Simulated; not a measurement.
# CdO monolayer: modes against uniaxial strain along a, the zigzag direction, with the width clamped, part 2 of 3

Aim: how do the optical modes of CdO monolayer shift and split under this strain?

DFT LDA, scalar-relativistic, plane waves, PAW; PAW set soft_1.

So far: Starting point; Bringing the structure to rest.

## 3. Tight relaxation

Phonons need small forces and stress, so the relaxation is finished with tight tolerances on 9×9×1 k points.

File input.yaml:

```yaml
crystal:
  lattice:
    - [3.5730685028, 0.0, 0.0]
    - [-1.7865342514, 3.0943680928, 0.0]
    - [0.0, 0.0, 23.8]
  atoms:
    - { symbol: Cd, position: [0.3333333333, 0.6666666667, 0.4201680672] }
    - { symbol: O, position: [0.6666666667, 0.3333333333, 0.4201680672] }
  periodic: [true, true, false]
kpoints:
  mp_grid: { grid: [9, 9, 1] }
hamiltonian:
  xc: lda
  pseudopotentials: { kind: paw, paw: { folder: soft_1 }, xc_functional: pbe }
scf:
  occupations: { method: fixed }
output:
  forces: true
  stress: true
  eigenvalues: true
  write_density: true
  write_potential: true
  elf: true
  volumetric_format: npy
relax:
  adjacent_minimum: "off"
  f_tol: 0.001
  max_steps: 60
  cell: { stress_2d_tol: 0.002 }
```

The run is started by

```
dft run input.yaml --threads 4 --pin off --max-ram 16384MiB --backend cpu --events-out ev --progress --plain --runs-dir out
```

Numbers of over 12 decimals in the logs are rounded to 6 here.

The program printed:

```text
[...]
Crystal: 2 atoms, lattice volume = 263.142 Å³
Basis set: ecut = 420 eV, 5089 PW (Γ)
Bands: 17, of which v1, the nominal top of the filled ones, is band 13 counted from 1 (12 counted from 0)
Symmetry: 12 space group operations
[...]
k-points: 12 of 81 (time reversal used)
[...]
° read free of the cell's end (the report's vacuum.weakly_bound_levels)
--- Relaxed structure (1 steps of the walk, 1 accepted, 1 SCFs on fresh bases) ---
[...]
cell:  # Å, volume = 263.1421 Å³
    - [3.573069, 0.0, 0.0]
    - [-1.786534, 3.094368, 0.0]
    - [0.0, 0.0, 23.8]
  atoms:
    - { symbol: Cd, position: [0.333333, 0.666667, 0.420168] }
    - { symbol: O, position: [0.666667, 0.333333, 0.420168] }
[key lines of the parts left out:]
SCF converged after 7 iterations
Free energy (F): -8671.852952 eV
Fermi energy:    -5.225001 eV
P = ½ c Tr σ = -0.0018 N/m
```

Elapsed: 3.9 s, on 4 threads of Arm Neoverse V1, shared host; peak memory 0.46 GiB; 14 s of CPU time.

Little changed from the start: no atom moved by 0.005 Å and no cell edge by 0.1 %.

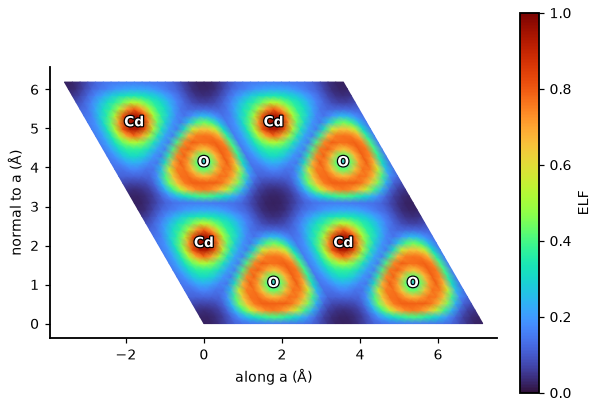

ELF in the ab plane at fractional z = 0.420, with atoms of Cd and O within 0.2 Å of it. It is the smooth field of the valence electrons, not physical close to the nuclei.

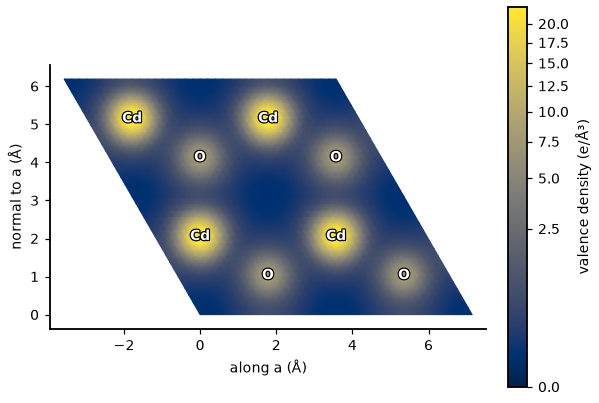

Valence density in the ab plane at fractional z = 0.420, with atoms of Cd and O within 0.2 Å of it. It is the smooth field of the valence electrons, not physical close to the nuclei. The colour scale is stretched toward low values.

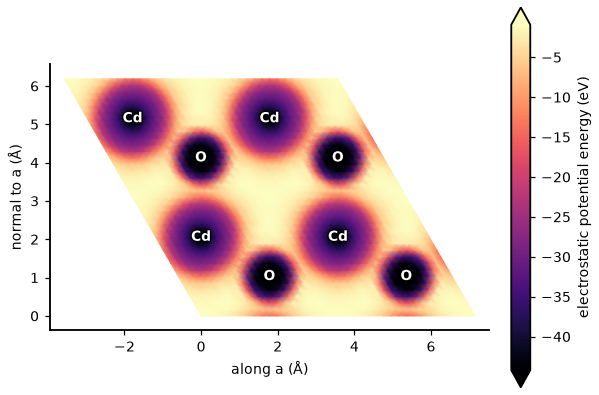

Electrostatic potential energy in the ab plane at fractional z = 0.420, with atoms of Cd and O within 0.2 Å of it. With pseudopotentials it is smooth inside the atoms' cores, unlike the true potential.

The forces vanish by symmetry, within the tolerances set.

## 4. Zone-centre response at rest

The force constants come from the linear response of the density to a displacement.

The modes at rest are the reference of the series.

input.yaml, the sections that differ from step 3:

```yaml
crystal:
  lattice:
    - [3.5730685027, 0.0, 0.0]
    - [-1.7865342514, 3.0943680928, 0.0]
    - [0.0, 0.0, 23.8]
  atoms:
    - { symbol: Cd, position: [0.3333333333, 0.6666666667, 0.4201680672] }
    - { symbol: O, position: [0.6666666667, 0.3333333333, 0.4201680672] }
  periodic: [true, true, false]
output:
  eigenvalues: true
phonons:
  method: dfpt
# kpoints, hamiltonian, scf: as in step 3
# relax: removed
```

The program printed:

```text
Warning: crystal.symmetry: narrowed to the stabiliser of the run's FFT grids — unitary ops 12 → 6. A phonons.method: dfpt run fills in the rows of the dynamical matrix that it does not solve by its symmetry operations, which is exact only for operations that map its FFT grids onto themselves: filled in by any other, the frequencies could depend on the order in which like atoms are typed, or, by more than the grids' own error, on where the crystal sits among the grids' points. Excluded: 6 operations. The run can therefore solve more perturbations, solve them on more k-points, or both, and cost more. [rest of the remark cut]
[...]
Crystal: 2 atoms, lattice volume = 263.142 Å³
Basis set: ecut = 420 eV, 5089 PW (Γ), exchange–correlation on 48×48×320 points (8 copies of the dense FFT grid, shifted against one another)
Bands: 17, of which v1, the nominal top of the filled ones, is band 13 counted from 1 (12 counted from 0)
Symmetry: 12 space group operations
k-points: 25 of 81 (irreducible under 2 space group operations, time reversal used)
[...]
SCF iter   1: F=—  HF=-8674.102147 eV  |F-HF|=—  |Δ(HF+E_count)|=         —  Δρ=5.07e-2  dr2=8.36e0  ethr=3.10e-3  ⟨swp⟩=6.1  Hψ=2123  notcnv=0  defer=47
[...]
SCF iter  12: F=-8671.852908 eV  HF=-8671.852908 eV  |F-HF|=3.09e-11  |Δ(HF+E_count)|=  7.86e-10  Δρ=1.46e-7  dr2=2.71e-11  ethr=1.00e-12  ⟨swp⟩=15.2  Hψ=4018  notcnv=0
SCF 1 converged in 12 iterations: F = -8671.852908 eV  dr2 = 2.71e-11
[...]
DFPT response loops at Γ: preconditioner auto → none (the input reference at scf.mixing.eps_inf says where Resta's filter doesn't serve); β = 0.50; Broyden in place of MSR1
SCF converged after 12 iterations
Free energy (F): -8671.852908 eV
[...]
Internal energy: -8671.852908 eV  (E = F + TS)
E sigma→0 (E₀):  -8671.852908 eV
Fermi energy:    -5.225052 eV
[...]
--- Band table (eV; the first three rows and the last of 25) ---
  k-point 0: bands = [... 9 lower, -11.6501, -7.4456, -5.2251, -5.2251, -4.5321, -1.1399 (-1.1400°), -0.0428, 0.4084]
  k-point 1: bands = [... 9 lower, -11.6242, -7.2903, -5.9472, -5.4358, -3.8445, -1.0367 (-1.0368°), 0.1610, 0.5869]
  k-point 2: bands = [... 9 lower, -11.5628, -7.0369, -6.9024, -5.9703, -2.8153, -0.7384 (-0.7384°), 0.7646, 1.1263]
  k-point 24: bands = [... 9 lower, -11.4007, -8.3618, -7.3937, -6.2730, -0.8798, 0.0292, 2.2989, 2.5668]
  ° read free of the cell's end (the report's vacuum.weakly_bound_levels)
--- Phonons (Γ-DFPT): 4 representative perturbations + reference, on 25 of 81 k-points (Σ response iterations 18) ---
  ASR residual: 3.247e-4 → 0.000e0 eV/Å²; symmetrization residual: 2.484e-5 eV/Å²
  The last average, over the group as it would stand without the narrowing to the FFT grids, took up to 3.553e-15 eV/Å² of the zone centre's force constants
  ASR residual per site (eV/Å²): 7.05e-5 3.25e-4
  Γ frequencies (cm⁻¹): 0.00 0.00 0.00 185.53 453.90 453.90
  non-analytic LO–TO correction: not included (Born effective charges unavailable; polar crystals: no LO–TO splitting at Γ)
```

Elapsed: 16 s, on 4 threads; peak memory 0.7 GiB; 57 s of CPU time.

This step gave:

* sum-rule residual before enforcement: 3.25e-4 eV/Å²
* point group: -6m2
* highest optical mode at the zone centre (no LO-TO term): 453.9 cm⁻¹
* lowest optical zone-centre mode: 185.5 cm⁻¹

Without the LO-TO term. Patterns of degenerate modes are one choice out of their space. The modes at Γ (shares of kinetic energy by element, %):

```tsv
mode	frequency (cm⁻¹)	symmetry	Cd %	O %
1	0.0	acoustic	88	12
2	0.0	acoustic	88	12
3	0.0	acoustic	88	12
4	185.5	A2''	12	88
5	453.9	E'	12	88
6	453.9	E'	12	88
```

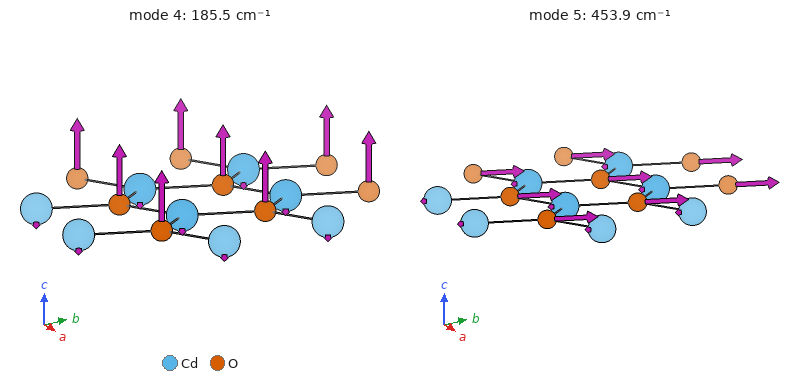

Displacement patterns of modes 4 and 5 at Γ; arrows are exaggerated. 2×2×1 cells are drawn. Some periodic images of atoms are drawn too.

Before it was imposed, the acoustic sum rule was missed by 3.2e-4 eV/Å². Small misses are needed for a sound result but don't prove that mesh and cutoff are converged. The lowest optical mode is real, 186 cm⁻¹.

## 5. A member of the series: uniaxial strain of +5 % along a, the zigzag direction, with the width clamped

The cell takes a uniaxial strain of +5 % along a, the zigzag direction, with the width clamped. The cell is held, and the atoms relax in it.

input.yaml, the sections that differ from step 4:

```yaml
crystal:
  lattice:
    - [3.7517219278, 0.0, 0.0]
    - [-1.8758609639, 3.0943680928, 0.0]
    - [0.0, 0.0, 23.8]
  atoms:
    - { symbol: Cd, position: [0.3292747706, 0.6585495412, 0.4201680672] }
    - { symbol: O, position: [0.6707252294, 0.3414504588, 0.4201680672] }
  periodic: [true, true, false]
scf:
  occupations: { method: gaussian, width: 0.02 }
output:
  forces: true
  stress: true
  eigenvalues: true
relax:
  adjacent_minimum: "off"
  f_tol: 0.001
  max_steps: 60
# kpoints, hamiltonian: as in step 4
# phonons: removed
```

The program printed:

```text
[...]
° read free of the cell's end (the report's vacuum.weakly_bound_levels)
--- Relaxed structure (5 steps of the walk, 5 accepted, 0 SCFs on fresh bases) ---
  F+E_penalty+E_count = -8671.79241868 eV   max|allowed force component| = 1.598e-4 eV/Å
  cell:  # Å, volume = 276.2992 Å³
    - [3.7517219278, 0.0, 0.0]
    - [-1.8758609639, 3.0943680928, 0.0]
    - [0.0, 0.0, 23.8]
  atoms:
    - { symbol: Cd, position: [0.328381, 0.656763, 0.420168] }
    - { symbol: O, position: [0.671619, 0.343237, 0.420168] }
[key lines of the parts left out:]
SCF converged after 4 iterations
Free energy (F): -8671.792419 eV
Fermi energy:    -5.074050 eV
P = ½ c Tr σ = -2.9799 N/m
```

Run time: 13 s. Hardware: 4 threads; peak memory 0.53 GiB.

Relaxation path:

```tsv
step	energy less that of the first step (eV)	largest force component (eV/Å)
1	0.0000	0.0771
2	-0.0002	0.0500
3	-0.0004	0.0015
4	-0.0004	0.0015
5	-0.0004	0.0002
```

Forces are held to the 4 operations that the run works with; a distortion that breaks them can't arise in this run.

The relaxed structure:

```cif
data_structure
_symmetry_space_group_name_H-M 'P 1'
_symmetry_Int_Tables_number 1
_cell_length_a 3.7517
_cell_length_b 3.6186
_cell_length_c 23.8000
_cell_angle_alpha 90.000
_cell_angle_beta 90.000
_cell_angle_gamma 121.225
_cell_volume 276.30
loop_
_atom_site_label
_atom_site_type_symbol
_atom_site_fract_x
_atom_site_fract_y
_atom_site_fract_z
_atom_site_occupancy
Cd1 Cd 0.32838 0.65676 0.42017 1
O2 O 0.67162 0.34324 0.42017 1
```

Numbers from this step:

- gap on the k-mesh: 0.6163 eV
- area per atom: 5.805 Å²

The largest force component left is 0.17 meV/Å.

## 6. Modes of this member: uniaxial strain of +5 % along a, the zigzag direction, with the width clamped

The zone-centre modes follow for uniaxial strain of +5 % along a, the zigzag direction, with the width clamped.

input.yaml, the sections that differ from step 5:

```yaml
crystal:
  lattice:
    - [3.7517219278, 0.0, 0.0]
    - [-1.8758609639, 3.0943680928, 0.0]
    - [0.0, 0.0, 23.8]
  atoms:
    - { symbol: Cd, position: [0.3283812985, 0.656762597, 0.4201680672] }
    - { symbol: O, position: [0.6716187015, 0.343237403, 0.4201680672] }
  periodic: [true, true, false]
scf:
  occupations: { method: fixed }
output:
  eigenvalues: true
phonons:
  method: dfpt
# kpoints, hamiltonian: as in step 5
# relax: removed
```

The program printed:

```text
[...]
Crystal: 2 atoms, lattice volume = 276.299 Å³
Basis set: ecut = 420 eV, 5363 PW (Γ), exchange–correlation on 54×54×320 points (8 copies of the dense FFT grid, shifted against one another)
Bands: 17, of which v1, the nominal top of the filled ones, is band 13 counted from 1 (12 counted from 0)
Symmetry: 4 space group operations
k-points: 25 of 81 (irreducible under 2 space group operations, time reversal used)
[...]
SCF iter   1: F=—  HF=-8674.061250 eV  |F-HF|=—  |Δ(HF+E_count)|=         —  Δρ=4.94e-2  dr2=8.61e0  ethr=3.10e-3  ⟨swp⟩=5.6  Hψ=2117  notcnv=0  defer=45
[...]
SCF iter  12: F=-8671.792377 eV  HF=-8671.792377 eV  |F-HF|=3.64e-12  |Δ(HF+E_count)|=  3.64e-11  Δρ=6.13e-8  dr2=6.21e-12  ethr=1.00e-12  ⟨swp⟩=16.0  Hψ=3489  notcnv=0
SCF 1 converged in 12 iterations: F = -8671.792377 eV  dr2 = 6.21e-12
[...]
SCF converged after 12 iterations
Free energy (F): -8671.792377 eV
[...]
Internal energy: -8671.792377 eV  (E = F + TS)
E sigma→0 (E₀):  -8671.792377 eV
Fermi energy:    -5.382221 eV
[...]
--- Band table (eV; the first three rows and the last of 25) ---
  k-point 0: bands = [... 9 lower, -11.8186, -7.2497, -5.6591, -5.3822, -4.7660, -1.1800 (-1.1801°), -0.0586, 0.3975]
  k-point 1: bands = [... 9 lower, -11.7892, -7.1180, -6.0701, -5.8406, -4.0733, -1.0770 (-1.0771°), 0.1428, 0.5770]
  k-point 2: bands = [... 9 lower, -11.7175, -7.0619, -6.7877, -6.3024, -3.0636, -0.7723 (-0.7723°), 0.7379, 1.1197]
  k-point 24: bands = [... 9 lower, -11.6254, -8.4703, -7.2865, -6.2385, -1.2629, -0.1928, 2.0268, 2.3456]
  ° read free of the cell's end (the report's vacuum.weakly_bound_levels)
[...]
ASR residual: 4.175e-5 → 0.000e0 eV/Å²; symmetrization residual: 8.681e-6 eV/Å²
[...]
ASR residual per site (eV/Å²): 4.11e-5 4.17e-5
  Γ frequencies (cm⁻¹): 0.00 0.00 0.00 211.69 361.73 407.87
[...]
```

Run time: 24 s. Hardware: 4 threads; peak memory 0.73 GiB.

Numbers from this step:

| Item | Value |
| --- | --- |
| sum-rule residual before enforcement | 4.17e-5 eV/Å² |
| point group | mm2 |
| highest optical mode at the zone centre (no LO-TO term) | 407.9 cm⁻¹ |
| lowest optical zone-centre mode | 211.7 cm⁻¹ |

Without the LO-TO term. Patterns of degenerate modes are one choice out of their space. Modes at Γ, with each element's share of the kinetic energy:

```tsv
mode	frequency (cm⁻¹)	symmetry	Cd %	O %
1	0.0	acoustic	88	12
2	0.0	acoustic	88	12
3	0.0	acoustic	88	12
4	211.7	B1	12	88
5	361.7	A1	12	88
6	407.9	B2	12	88
```

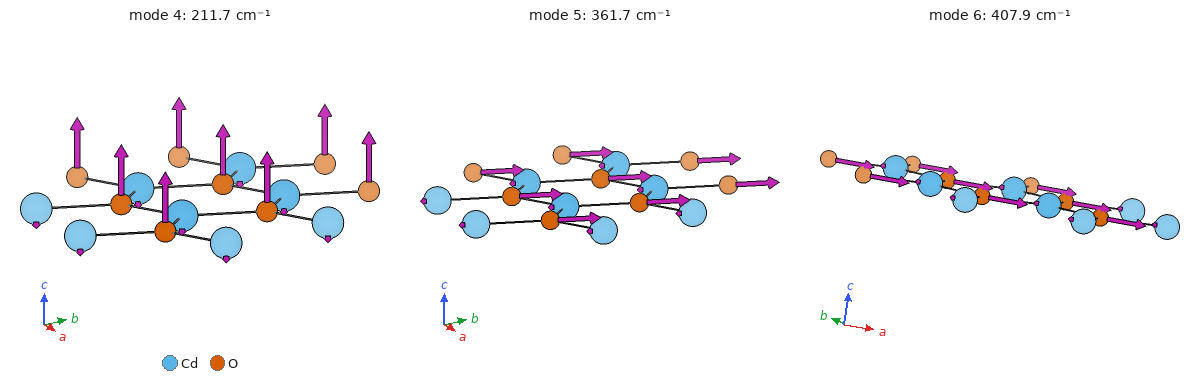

Displacement patterns of modes 4, 5 and 6 at Γ; arrows are exaggerated. 2×2×1 cells are drawn. Some periodic images of atoms are drawn too.

The lowest optical mode is real, 212 cm⁻¹, and the highest lies at 407.9 cm⁻¹.

Between step 4 and this run (strain 5 %) the value for the highest optical mode at the zone centre (no LO-TO term) moves from 454 cm⁻¹ to 408 cm⁻¹ (-10 %).

## 7. Relaxation of a member: uniaxial strain of -3 % along a, the zigzag direction, with the width clamped

The cell takes a uniaxial strain of -3 % along a, the zigzag direction, with the width clamped. The cell is held, and the atoms relax in it.

input.yaml, the sections that differ from step 6:

```yaml
crystal:
  lattice:
    - [3.4658764477, 0.0, 0.0]
    - [-1.7329382239, 3.0943680928, 0.0]
    - [0.0, 0.0, 23.8]
  atoms:
    - { symbol: Cd, position: [0.3354986007, 0.6709972014, 0.4201680672] }
    - { symbol: O, position: [0.6645013993, 0.3290027986, 0.4201680672] }
  periodic: [true, true, false]
scf:
  occupations: { method: gaussian, width: 0.02 }
output:
  forces: true
  stress: true
  eigenvalues: true
relax:
  adjacent_minimum: "off"
  f_tol: 0.001
  max_steps: 60
# kpoints, hamiltonian: as in step 6
# phonons: removed
```

The program printed:

```text
[...]
Crystal: 2 atoms, lattice volume = 255.248 Å³
Basis set: ecut = 420 eV, 4965 PW (Γ)
Bands: 17, of which v1, the nominal top of the filled ones, is band 13 counted from 1 (12 counted from 0)
Symmetry: 4 space group operations
[...]
k-points: 25 of 81 (time reversal used)
[...]
--- Relaxed structure (5 steps of the walk, 5 accepted, 0 SCFs on fresh bases) ---
  F+E_penalty+E_count = -8671.83033304 eV   max|allowed force component| = 3.895e-5 eV/Å
  cell:  # Å, volume = 255.2478 Å³
    - [3.4658764477, 2.8001560032200638e-11, 0.0]
    - [-1.732938223875, 3.094368, 0.0]
    - [0.0, 0.0, 23.8]
  atoms:
    - { symbol: Cd, position: [0.336585, 0.673169, 0.420168] }
    - { symbol: O, position: [0.663415, 0.326831, 0.420168] }
[key lines of the parts left out:]
SCF converged after 3 iterations
Free energy (F): -8671.830333 eV
Fermi energy:    -4.671923 eV
P = ½ c Tr σ = 2.1775 N/m
```

Wall time 12 s (4 threads); peak memory 0.51 GiB.

(Part 2 of 3 ends here.)

[Logs are printed without paths, hosts, clocks, repeated set-up lines and the standing remarks that a program may print on its own settings, such as how far it seeks lower states.]

[Hosts, paths, dates, database ids (printed as entryN), source tags and the programs' standing remarks are cut or masked in the printed files.]
